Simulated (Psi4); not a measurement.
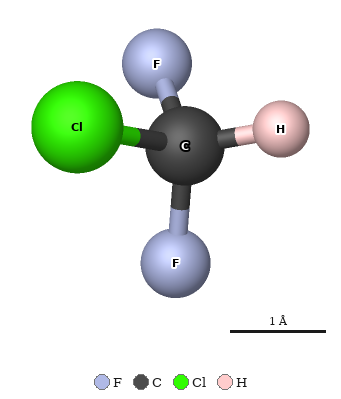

Figure 1. The structure (ball-and-stick view, seen at a tilt). Bond lengths as drawn: C–Cl 1.76 Å, C–F 1.33 Å and C–H 1.09 Å.

CHClF2: energy and gradient calculation

CHClF2, computed with TPSSh/def2-SVPD, RKS (Psi4 1.11).

The geometry comes from this level: PBE0-D4/def2-TZVP.

Output
```
Psi4 1.11 release

gradient() will perform analytic gradient computation.

   => Loading Basis Set <=

    Name: DEF2-SVPD
    Role: ORBITAL
    Keyword: BASIS

         ---------------------------------------------------------
                                   SCF
                              RKS Reference
                        1 Threads,   1525 MiB Core
         ---------------------------------------------------------

  ==> Geometry <==

    Molecular point group: c1
    Full point group: C1

    Geometry (in Angstrom), charge = 0, multiplicity = 1:

       Center              X                  Y                   Z               Mass
    ------------   -----------------  -----------------  -----------------  -----------------
         F            0.436401597590    -0.377808510178     1.379089826438    18.998403162730
         C            0.506901597590     0.213891489822     0.185089826438    12.000000000000
         F            1.241701597590    -0.555608510178    -0.620110173562    18.998403162730
         CL          -1.113498402410     0.399191489822    -0.484010173562    34.968852682000
         H            0.966101597590     1.198091489822     0.282589826438     1.007825032230

  Running in c1 symmetry.

  Rotational constants: A =      0.34369  B =      0.16189  C =      0.11712 [cm^-1]
  Rotational constants: A =  10303.51866  B =   4853.28898  C =   3511.13411 [MHz]
  Nuclear repulsion =  168.406744960820134

  Charge       = 0
  Multiplicity = 1
  Electrons    = 42
  Nalpha       = 21
  Nbeta        = 21

  ==> Algorithm <==

  SCF Algorithm Type is DF.
  DIIS enabled.
  MOM disabled.
  Fractional occupation disabled.
  Guess Type is MODHUCKEL.
  Energy threshold   = 1.00e-08
  Density threshold  = 1.00e-08
  Integral threshold = 1.00e-12

  ==> Primary Basis <==

  Basis Set: DEF2-SVPD
    Blend: DEF2-SVPD
    Number of shells: 41
    Number of basis functions: 101
    Number of Cartesian functions: 109
    Spherical Harmonics?: true
    Max angular momentum: 2

  ==> DFT Potential <==

   => LibXC <=

    Version 7.1.2

   => Composite Functional: TPSSH <=

    TPSSh Hyb-GGA Exchange-Correlation Functional

    Deriv               =              1
    GGA                 =           TRUE
    Meta                =           TRUE

    Exchange Hybrid     =           TRUE
    MP2 Hybrid          =          FALSE

   => Exchange Functionals <=

    0.9000   Tao, Perdew, Staroverov & Scuseria

   => Exact (HF) Exchange <=

    0.1000               HF

   => Correlation Functionals <=

    1.0000   Tao, Perdew, Staroverov & Scuseria

   => LibXC Density Thresholds  <==

    XC_HYB_MGGA_XC_TPSSH:  1.00E-15

   => Molecular Quadrature <=

    Radial Scheme          =       TREUTLER
    Pruning Scheme         =           NONE
    Nuclear Scheme         =       TREUTLER

    Blocking Scheme        =         OCTREE
    BS radius alpha        =              1
    Pruning alpha          =              1
    Radial Points          =             75
    Spherical Points       =            302
    Total Points           =         109496
    Total Blocks           =            879
    Max Points             =            256
    Max Functions          =             99
    Weights Tolerance      =       1.00E-15

   => Loading Basis Set <=

    Name: (DEF2-SVPD AUX)
    Role: JKFIT
    Keyword: DF_BASIS_SCF

  ==> Integral Setup <==

  DFHelper Memory: AOs need 0.032 GiB; user supplied 0.400 GiB.
  SCF_SUBTYPE=INCORE selected. In-core MEM_DF algorithm will be used.
  Using in-core AOs.

  ==> MemDFJK: Density-Fitted J/K Matrices <==

    J tasked:                   Yes
    K tasked:                   Yes
    wK tasked:                   No
    Memory [MiB]:               409
    Algorithm:                 Core
    Schwarz Cutoff:           1E-12
    Mask sparsity (%):       0.4705
    Fitting Condition:        1E-10

   => Auxiliary Basis Set <=

  Basis Set: (DEF2-SVPD AUX)
    Blend: DEF2-UNIVERSAL-JKFIT
    Number of shells: 119
    Number of basis functions: 375
    Number of Cartesian functions: 450
    Spherical Harmonics?: true
    Max angular momentum: 4

  Cached 100.0% of DFT collocation blocks in 0.718 [GiB].

  Minimum eigenvalue in the overlap matrix is 6.3317313893E-04.
  Reciprocal condition number of the overlap matrix is 8.0931550370E-05.
    Using symmetric orthogonalization.

  ==> Pre-Iterations <==

   -------------------------------------------------------
    Irrep   Nso     Nmo     Nalpha   Nbeta   Ndocc  Nsocc
   -------------------------------------------------------
     A        101     101      21      21      21       0
   -------------------------------------------------------
    Total     101     101      21      21      21       0
   -------------------------------------------------------

  ==> Iterations <==

                           Total Energy        Delta E     RMS |[F,P]|

   @DF-RKS iter   1:  -697.29297192782644   -6.97293e+02   1.78602e-02 ADIIS/DIIS
   @DF-RKS iter   2:  -696.45758255646990    8.35389e-01   2.17513e-02 ADIIS/DIIS
   @DF-RKS iter   3:  -698.21231818669196   -1.75474e+00   4.50554e-03 ADIIS/DIIS
   @DF-RKS iter   4:  -698.28329770627852   -7.09795e-02   1.74107e-03 ADIIS/DIIS
   @DF-RKS iter   5:  -698.29224535238484   -8.94765e-03   4.48584e-04 ADIIS/DIIS
   @DF-RKS iter   6:  -698.29307666660759   -8.31314e-04   1.39889e-04 ADIIS/DIIS
   @DF-RKS iter   7:  -698.29317659607761   -9.99295e-05   1.20509e-05 DIIS
   @DF-RKS iter   8:  -698.29317731253218   -7.16455e-07   2.60271e-06 DIIS
   @DF-RKS iter   9:  -698.29317734618576   -3.36536e-08   3.89519e-07 DIIS
   @DF-RKS iter  10:  -698.29317734688993   -7.04176e-10   1.53836e-07 DIIS
   @DF-RKS iter  11:  -698.29317734696133   -7.13953e-11   6.81255e-08 DIIS
   @DF-RKS iter  12:  -698.29317734697622   -1.48930e-11   7.79737e-09 DIIS
  Energy and wave function converged.

  ==> Post-Iterations <==

   Electrons on quadrature grid:
      Ntotal   =   42.0000132410 ; deviation = 1.324e-05

    Orbital Energies [Eh]
    ---------------------

    Doubly Occupied:

       1A   -101.390551     2A    -24.663809     3A    -24.663769
       4A    -10.363445     5A     -9.414408     6A     -7.170437
       7A     -7.159718     8A     -7.159578     9A     -1.265785
      10A     -1.200518    11A     -0.864361    12A     -0.683308
      13A     -0.582109    14A     -0.572880    15A     -0.538498
      16A     -0.443210    17A     -0.436392    18A     -0.419831
      19A     -0.373294    20A     -0.331111    21A     -0.330085

    Virtual:

      22A     -0.013020    23A      0.021187    24A      0.053295
      25A      0.055912    26A      0.065177    27A      0.082037
      28A      0.100186    29A      0.110489    30A      0.138237
      31A      0.139359    32A      0.145798    33A      0.161505
      34A      0.197209    35A      0.215248    36A      0.219674
      37A      0.239742    38A      0.260649    39A      0.281923
      40A      0.284580    41A      0.287240    42A      0.320827
      43A      0.343033    44A      0.367954    45A      0.380639
      46A      0.385437    47A      0.398330    48A      0.450508
      49A      0.467301    50A      0.491065    51A      0.506530
      52A      0.615027    53A      0.628237    54A      0.640744
      55A      0.682835    56A      0.720041    57A      0.727141
      58A      0.732818    59A      0.758278    60A      0.768904
      61A      0.790870    62A      0.807817    63A      0.870990
      64A      0.897824    65A      0.900807    66A      0.934255
      67A      0.934757    68A      0.963091    69A      0.980590
      70A      1.061521    71A      1.114735    72A      1.145771
      73A      1.260163    74A      1.280059    75A      1.500408
      76A      1.513591    77A      1.530576    78A      1.639137
      79A      1.697432    80A      1.757463    81A      1.847090
      82A      1.950558    83A      1.968170    84A      2.016048
      85A      2.073330    86A      2.158441    87A      2.210805
      88A      2.225289    89A      2.274840    90A      2.286239
      91A      2.892685    92A      3.267255    93A      3.299031
      94A      3.308997    95A      3.338331    96A      3.351326
      97A      3.404586    98A      3.477942    99A      3.605122
     100A      3.810366   101A      3.945371

    Final Occupation by Irrep:
              A
    DOCC [    21 ]
    NA   [    21 ]
    NB   [    21 ]

  @DF-RKS Final Energy:  -698.29317734697622

   => Energetics <=

    Nuclear Repulsion Energy =            168.4067449608201343
    One-Electron Energy =               -1299.5096605243738850
    Two-Electron Energy =                 482.4237075953968770
    DFT Exchange-Correlation Energy =     -49.6139693788193483
    Empirical Dispersion Energy =           0.0000000000000000
    VV10 Nonlocal Energy =                  0.0000000000000000
    Total Energy =                       -698.2931773469762220

Computation Completed

Properties will be evaluated at   0.000000,   0.000000,   0.000000 [a0]

Properties computed using the SCF density matrix

 Multipole Moments:

 ------------------------------------------------------------------------------------
     Multipole            Electronic (a.u.)      Nuclear  (a.u.)        Total (a.u.)
 ------------------------------------------------------------------------------------

 L = 1.  Multiply by 2.5417464519 to convert [e a0] to [Debye]
 Dipole X            :         -0.1157807            0.3419783            0.2261975
 Dipole Y            :         -1.1230157            1.6382840            0.5152683
 Dipole Z            :          0.0530541           -0.0079884            0.0450657
 Magnitude           :                                                    0.5645331

 ------------------------------------------------------------------------------------

	total time  =         12 seconds =       0.20 minutes

         ------------------------------------------------------------
                                   SCF GRAD
         ------------------------------------------------------------

  ==> Geometry <==

    Molecular point group: c1
    Full point group: C1

    Geometry (in Angstrom), charge = 0, multiplicity = 1:

       Center              X                  Y                   Z               Mass
    ------------   -----------------  -----------------  -----------------  -----------------
         F            0.436401597590    -0.377808510178     1.379089826438    18.998403162730
         C            0.506901597590     0.213891489822     0.185089826438    12.000000000000
         F            1.241701597590    -0.555608510178    -0.620110173562    18.998403162730
         CL          -1.113498402410     0.399191489822    -0.484010173562    34.968852682000
         H            0.966101597590     1.198091489822     0.282589826438     1.007825032230

  Nuclear repulsion =  168.406744960820134

  ==> Basis Set <==

  Basis Set: DEF2-SVPD
    Blend: DEF2-SVPD
    Number of shells: 41
    Number of basis functions: 101
    Number of Cartesian functions: 109
    Spherical Harmonics?: true
    Max angular momentum: 2

  ==> DFJKGrad: Density-Fitted SCF Gradients <==

    Gradient:                    1
    J tasked:                  Yes
    K tasked:                  Yes
    wK tasked:                  No
    Integrals threads:           1
    Memory [MiB]:             1144
    Schwarz Cutoff:          1E-12
    Fitting Condition:       1E-10

   => Auxiliary Basis Set <=

  Basis Set: (DEF2-SVPD AUX)
    Blend: DEF2-UNIVERSAL-JKFIT
    Number of shells: 119
    Number of basis functions: 375
    Number of Cartesian functions: 450
    Spherical Harmonics?: true
    Max angular momentum: 4

  ==> DFT Potential <==

   => LibXC <=

    Version 7.1.2

   => Composite Functional: TPSSH <=

    TPSSh Hyb-GGA Exchange-Correlation Functional

    Deriv               =              1
    GGA                 =           TRUE
    Meta                =           TRUE

    Exchange Hybrid     =           TRUE
    MP2 Hybrid          =          FALSE

   => Exchange Functionals <=

    0.9000   Tao, Perdew, Staroverov & Scuseria

   => Exact (HF) Exchange <=

    0.1000               HF

   => Correlation Functionals <=

    1.0000   Tao, Perdew, Staroverov & Scuseria

   => LibXC Density Thresholds  <==

    XC_HYB_MGGA_XC_TPSSH:  1.00E-15

   => Molecular Quadrature <=

    Radial Scheme          =       TREUTLER
    Pruning Scheme         =           NONE
    Nuclear Scheme         =       TREUTLER

    Blocking Scheme        =         OCTREE
    BS radius alpha        =              1
    Pruning alpha          =              1
    Radial Points          =             75
    Spherical Points       =            302
    Total Points           =         109496
    Total Blocks           =            879
    Max Points             =            256
    Max Functions          =             99
    Weights Tolerance      =       1.00E-15

  -Total Gradient:
     Atom            X                  Y                   Z
    ------   -----------------  -----------------  -----------------
       1        0.000853774589     0.004392226080    -0.009153991367
       2       -0.002326785875    -0.004960460956    -0.000562539337
       3       -0.005446300726     0.005810374224     0.006453647965
       4        0.009308605739    -0.000985707009     0.003842432002
       5       -0.002068675952    -0.004119148506    -0.000462747722

	total time  =          2 seconds =       0.03 minutes
```

Standard output
```
gradient / Eh bohr^-1
[[ 0.000854  0.004392 -0.009154]
 [-0.002327 -0.00496  -0.000563]
 [-0.005446  0.00581   0.006454]
 [ 0.009309 -0.000986  0.003842]
 [-0.002069 -0.004119 -0.000463]]
energy = -698.2931773470 Eh
```

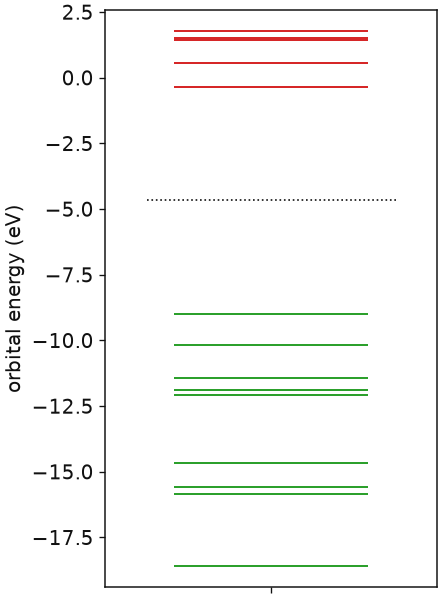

Figure 2. Orbital energies near the frontier; the dotted line parts filled from empty levels, and levels within 0.02 eV of each other stand side by side. Highest filled −8.98 eV, lowest empty −0.35 eV, 8.63 eV apart.

This output came from the following input.

The input (job.py)
```python
import psi4

psi4.set_memory(1600000000)
psi4.set_num_threads(1)
psi4.set_output_file('output.dat', False)

geom = psi4.geometry("""
F      0.038900    -0.568100     1.222300
C      0.109400     0.023600     0.028300
F      0.844200    -0.745900    -0.776900
Cl    -1.511000     0.208900    -0.640800
H      0.568600     1.007800     0.125800
symmetry c1
""")

psi4.set_options({
    'basis': 'def2-SVPD',
    'reference': 'rks',
    'scf_type': 'df',
    'guess': 'modhuckel',
})

E, wfn = psi4.gradient("tpssh", return_wfn=True)
print('gradient / Eh bohr^-1')
print(E.np.round(6))
print(f'energy = {wfn.energy():.10f} Eh')
```

Command:
```bash
python job.py
```

Key numbers

| quantity | value |
| --- | --- |
| outcome | converged |
| total energy | −698.293177 hartree |
| basis functions | 101 |
| largest force | 0.527 eV/Å |
| HOMO | −8.98 eV |
| LUMO | −0.35 eV |
| dipole moment | 1.43 D |
| hardware | 1 thread of Intel Xeon @ 2.50GHz (Skylake/Cascade Lake), 16 GiB of memory available, shared host |
| wall time | 16 s |
| peak memory | 0.96 GiB |
